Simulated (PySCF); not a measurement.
B₄H₉F: saddle-point search

- system: B₄H₉F (arachno-B4H10 (F for H, site b on B))
- method: PBE0-D3(BJ)/def2-SVP saddle search from the GFN2-xTB point and Hessian, gas phase (PySCF 2.14.0)

The run did not end well.

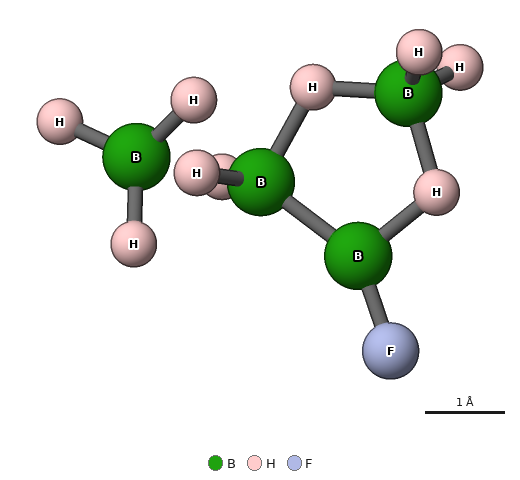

Figure 1. The structure as given in the input (ball-and-stick view, seen at a tilt). Bond lengths as drawn: B–B 1.62 Å, B–F 1.30 Å and B–H 1.17 to 1.39 Å.

The input
```
{"job": {"xc": "PBE0", "basis": "def2-SVP", "kind": "refine"}, "charge": 0, "multiplicity": 1}
B      0.054346     1.726575     1.564715
B     -0.287814    -0.793204     0.491480
B     -0.485892    -0.487176    -1.729027
B      1.045333    -1.181421    -0.333412
H      1.144764     1.603775     1.981818
H     -0.995557    -1.551546     1.046519
H     -1.002211    -1.333620    -2.354719
F      2.272882    -1.611685    -0.269273
H     -0.197699     0.256898     1.091516
H     -0.075715     2.295360     0.545909
H     -1.055041    -0.400071    -0.601197
H      0.786713    -0.903143    -1.596728
H     -0.822683     1.790190     2.341675
H     -0.381425     0.589068    -2.179275
```

The first line tells a small driver script what to run in PySCF; the rest is the geometry in Å.

Machine: 1 CPU thread, shared host.

Run as:
```bash
OMP_NUM_THREADS=1 python <driver script> task.json out
```

What the program printed
```
step      E/eV     max force
  0     -5555.98467   1.3789
  1     -5556.28849   0.8768
  2     -5556.40771   0.6373
  3     -5556.49514   0.4499
  4     -5556.55373   0.6147
  5     -5556.57322   0.7780
  6     -5556.58936   1.3366
  7     -5556.60989   0.4855
  8     -5556.62859   0.5967
  9     -5556.63475   0.5197
 10     -5556.61473   0.6063
 11     -5556.60869   0.6164
 12     -5556.60979   0.6626
 13     -5556.59988   1.0523
 14     -5556.58714   0.5295
 15     -5556.54247   0.6218
 16     -5556.59797   0.5824
 17     -5556.62474   0.5687
 18     -5556.62795   0.9240
 19     -5556.63865   0.3926
 20     -5556.65705   0.2522
 21     -5556.67191   0.4349
 22     -5556.65745   0.2465
 23     -5556.65571   0.2153
 24     -5556.64856   0.2777
```

Trajectory as extended XYZ (Å, eV, eV/Å), 7 of the 25 frames kept, from step=0 to step=24
```
14
Properties=species:S:1:pos:R:3:forces:R:3 step=0 energy=-5555.98467
B     0.0543    1.7266    1.5647    0.0620   0.1460  -0.0570
B    -0.2878   -0.7932    0.4915   -0.0580   0.3200  -0.3950
B    -0.4859   -0.4872   -1.7290    1.0020  -0.4300   0.8440
B     1.0453   -1.1814   -0.3334    0.3150  -0.0360  -0.1100
H     1.1448    1.6038    1.9818    0.8930  -0.3700   0.2580
H    -0.9956   -1.5515    1.0465   -0.5120  -0.5190   0.1910
H    -1.0022   -1.3336   -2.3547   -0.3040  -0.7880  -0.2380
F     2.2729   -1.6117   -0.2693   -0.3170   0.1060  -0.1450
H    -0.1977    0.2569    1.0915   -0.0400   0.5490   0.2600
H    -0.0757    2.2954    0.5459   -0.1420   0.2460  -0.9490
H    -1.0550   -0.4001   -0.6012   -0.6410   0.1640   0.7900
H     0.7867   -0.9031   -1.5967    0.2990   0.0180  -0.8900
H    -0.8227    1.7902    2.3417   -0.7930  -0.2440   0.5510
H    -0.3814    0.5891   -2.1793    0.2370   0.8370  -0.1080
14
Properties=species:S:1:pos:R:3:forces:R:3 step=4 energy=-5556.55373
B     0.0489    1.7205    1.5545   -0.0700   0.1280  -0.0070
B    -0.3831   -0.6743    0.3486   -0.1300   0.0760   0.2440
B    -0.3332   -0.5379   -1.5510    0.0230   0.0180   0.0430
B     0.9814   -1.1358   -0.4425    0.5460  -0.1080  -0.2610
H     1.2295    1.5763    1.8029   -0.0750  -0.0150  -0.0510
H    -1.0103   -1.5399    0.9065    0.0360  -0.0880  -0.0500
H    -0.9248   -1.4231   -2.1159   -0.0070  -0.0840   0.0020
F     2.1698   -1.6450   -0.2289   -0.3640   0.1220   0.0850
H    -0.2408    0.3199    1.0677    0.0850  -0.1050   0.0180
H    -0.2745    2.3522    0.5633    0.0640  -0.1210   0.1100
H    -1.1941   -0.2215   -0.5082   -0.3710   0.1350  -0.0370
H     0.9365   -0.9374   -1.7570    0.1060  -0.0180   0.0470
H    -0.7537    1.6194    2.4691    0.1430  -0.0120  -0.1760
H    -0.2518    0.5266   -2.1089    0.0140   0.0730   0.0330
14
Properties=species:S:1:pos:R:3:forces:R:3 step=8 energy=-5556.62859
B     0.0246    1.7458    1.5878   -0.0450  -0.0020  -0.0270
B    -0.4262   -0.6166    0.2753    0.0380   0.0170   0.4210
B    -0.3199   -0.5492   -1.5404   -0.1080   0.0810  -0.1660
B     0.9558   -1.1486   -0.5220    0.5680  -0.1730  -0.0590
H     1.2230    1.6583    1.7661   -0.0550  -0.0140  -0.0310
H    -0.9589   -1.5364    0.8570    0.1010   0.0190  -0.0510
H    -0.9320   -1.4438   -2.0757    0.0000   0.0250  -0.0150
F     2.0928   -1.6636   -0.1160   -0.4310   0.1700   0.0310
H    -0.0799    0.3096    1.0306    0.1160  -0.1650  -0.1340
H    -0.3801    2.4047    0.6522    0.0230  -0.0870   0.0140
H    -1.2783   -0.1486   -0.4901   -0.3160   0.1330  -0.0740
H     0.9824   -1.0382   -1.8192    0.0630  -0.0190   0.1440
H    -0.7194    1.5318    2.5236    0.0550   0.0020  -0.0890
H    -0.1839    0.4948   -2.1292   -0.0090   0.0150   0.0370
14
Properties=species:S:1:pos:R:3:forces:R:3 step=12 energy=-5556.60979
B     0.0086    1.7685    1.6006   -0.0250  -0.0110  -0.0420
B    -0.3965   -0.6234    0.2945    0.1050  -0.1610   0.1390
B    -0.3199   -0.5523   -1.5469   -0.1320   0.0530  -0.0200
B     0.9625   -1.1714   -0.5326    0.5900  -0.2650   0.1440
H     1.2027    1.6985    1.7908    0.0120  -0.0390  -0.0170
H    -0.9336   -1.5309    0.8928    0.1140   0.0160  -0.0770
H    -0.9715   -1.3926   -2.1257    0.0440   0.0360   0.0370
F     2.1065   -1.6998   -0.1591   -0.4320   0.2120   0.0200
H    -0.0857    0.3343    1.0063    0.1870  -0.0440  -0.0320
H    -0.3924    2.4124    0.6588   -0.0130  -0.0190  -0.0620
H    -1.2535   -0.1962   -0.4864   -0.4720   0.2100  -0.1250
H     0.9538   -1.1011   -1.8269    0.0200   0.0060   0.0310
H    -0.7442    1.5443    2.5208   -0.0010  -0.0270  -0.0100
H    -0.1366    0.5096   -2.0871    0.0040   0.0320   0.0140
14
Properties=species:S:1:pos:R:3:forces:R:3 step=16 energy=-5556.59797
B     0.0280    1.7968    1.6154   -0.0350  -0.0990   0.0210
B    -0.3910   -0.6433    0.2924   -0.5580  -0.0130  -0.1090
B    -0.3422   -0.5662   -1.5448    0.0000   0.0570   0.0240
B     0.9714   -1.1646   -0.5327    0.5580  -0.1640   0.0310
H     1.2089    1.6622    1.8370    0.0520  -0.0250  -0.0260
H    -0.9203   -1.5647    0.8828    0.1650   0.0890  -0.0310
H    -0.9677   -1.4013   -2.1470   -0.0550  -0.0310  -0.0560
F     2.1412   -1.6427   -0.1641   -0.5070   0.2020   0.0180
H    -0.1298    0.3470    0.9703    0.1500   0.0360   0.0480
H    -0.3232    2.4609    0.6701   -0.0170  -0.0190  -0.1020
H    -1.3059   -0.2446   -0.5098    0.1900  -0.0830   0.2790
H     0.9359   -1.1236   -1.8228    0.0520   0.0060  -0.0150
H    -0.7582    1.5782    2.5079   -0.0140  -0.0160  -0.0100
H    -0.1472    0.5060   -2.0548    0.0200   0.0590  -0.0730
14
Properties=species:S:1:pos:R:3:forces:R:3 step=20 energy=-5556.65705
B     0.0056    1.7734    1.6385   -0.0120  -0.0670  -0.0230
B    -0.4230   -0.5870    0.2448   -0.2080   0.0350   0.0840
B    -0.3498   -0.5800   -1.5519   -0.0900   0.0880  -0.0670
B     0.9521   -1.1690   -0.5740    0.2220  -0.0880   0.0810
H     1.1983    1.6653    1.8244    0.0080  -0.0020  -0.0100
H    -0.8271   -1.5092    0.9204    0.0720   0.0580  -0.0350
H    -0.9917   -1.3937   -2.1699   -0.0160  -0.0090   0.0320
F     2.0732   -1.6119   -0.0639   -0.2250   0.0930   0.0260
H     0.0003    0.4044    0.8499    0.1000  -0.0480  -0.0150
H    -0.3815    2.4876    0.7415   -0.0110  -0.0400  -0.0430
H    -1.3754   -0.2284   -0.4896    0.1100   0.0240   0.1120
H     0.9576   -1.2202   -1.8435    0.0790  -0.0080  -0.0860
H    -0.7490    1.4891    2.5403   -0.0120  -0.0450  -0.0430
H    -0.0897    0.4796   -2.0670   -0.0170   0.0090  -0.0120
14
Properties=species:S:1:pos:R:3:forces:R:3 step=24 energy=-5556.64856
B     0.0071    1.7868    1.6344   -0.0200  -0.0570  -0.0310
B    -0.4233   -0.5997    0.2564   -0.2310   0.0520  -0.1450
B    -0.3423   -0.5737   -1.5517   -0.0200   0.0880   0.0050
B     0.9503   -1.1780   -0.5645   -0.0710   0.0220  -0.1680
H     1.2026    1.6878    1.8005    0.0250  -0.0160  -0.0120
H    -0.8350   -1.5251    0.9151    0.0390  -0.0090   0.0330
H    -0.9707   -1.3876   -2.1813   -0.0540  -0.0200   0.0200
F     2.0584   -1.6556   -0.0789    0.1150  -0.0200   0.2180
H    -0.0165    0.3914    0.8667    0.1080   0.0070   0.0330
H    -0.3995    2.4856    0.7341   -0.0130  -0.0470  -0.0520
H    -1.3746   -0.2468   -0.4897    0.1520   0.0210   0.1480
H     0.9680   -1.1930   -1.8438    0.0090   0.0300   0.0090
H    -0.7310    1.5115    2.5517   -0.0170  -0.0580  -0.0350
H    -0.0935    0.4965   -2.0491   -0.0220   0.0080  -0.0210
```

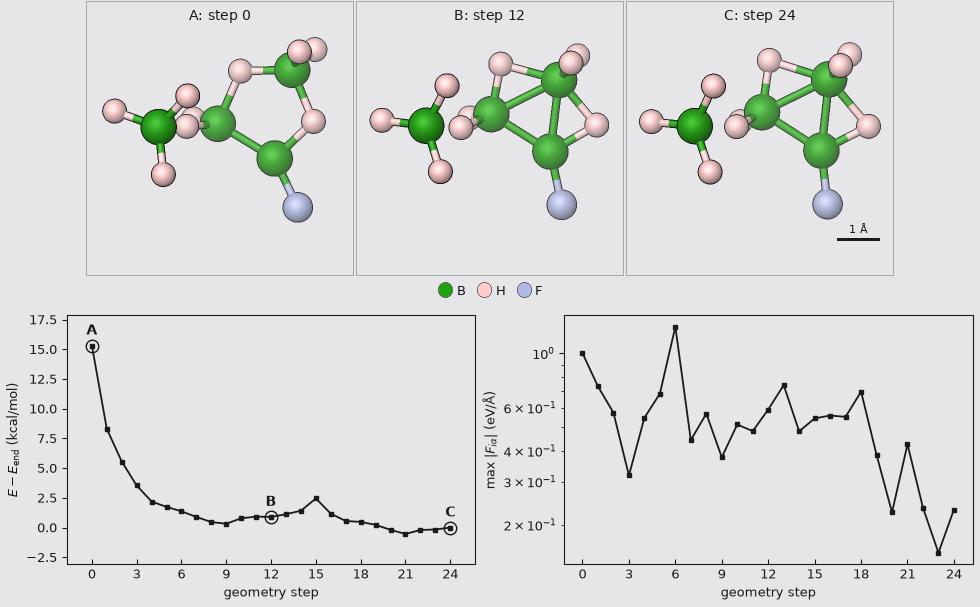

Figure 2. Frames of the saddle-point search (ball-and-stick view, seen at a tilt) above the curves, on which the letters mark them (steps are counted from 0).

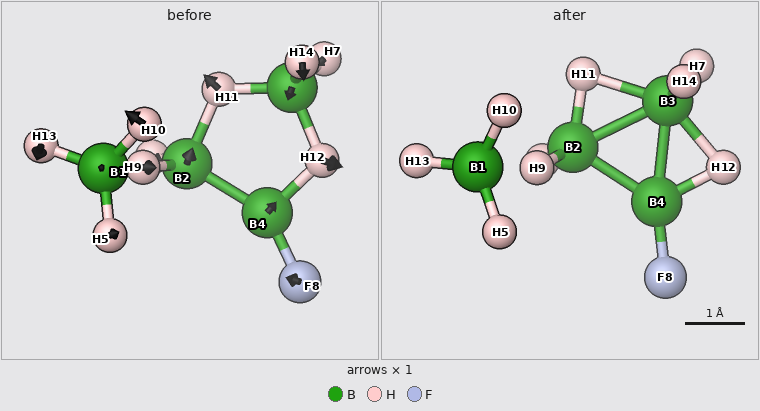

Figure 3. Before (left) and after (right) the saddle-point search, at one scale (ball-and-stick view, seen at a tilt). The black arrows give the displacements, at true length. The relaxation stopped without meeting its thresholds, so the last structure isn't shown to be converged. The energy falls by 15.3 kcal/mol in 24 geometry steps. The largest force component goes from 1 to 0.23 eV/Å. The largest moves after the best rigid fit, 0.42 Å, are those of H10 and H12. Largest moves by element: H 0.42 Å, B 0.33 Å, F 0.29 Å. Distances before and after: B3–B4 2.185 → 1.735 Å, B2–B3 2.250 → 1.810 Å, B3–H11 1.266 → 1.517 Å, B3–H12 1.345 → 1.478 Å. Among the angles that change: H11–B3–H12 111.0° → 146.3°, B2–H11–B3 115.6° → 80.8°, B3–H12–B4 110.2° → 77.6°. (Atoms are counted from 1 in the order of the input.)

What the run reported

```tsv
quantity	value
outcome	not converged
total energy	−204.203070 hartree
wall time	2.7 min
peak memory	0.55 GiB
```

What went wrong

The run did not converge. At least one of its steps failed, so the values that rest on that step are not results.

Hardware used: one thread of Arm Neoverse V1. The machine was shared with other jobs.
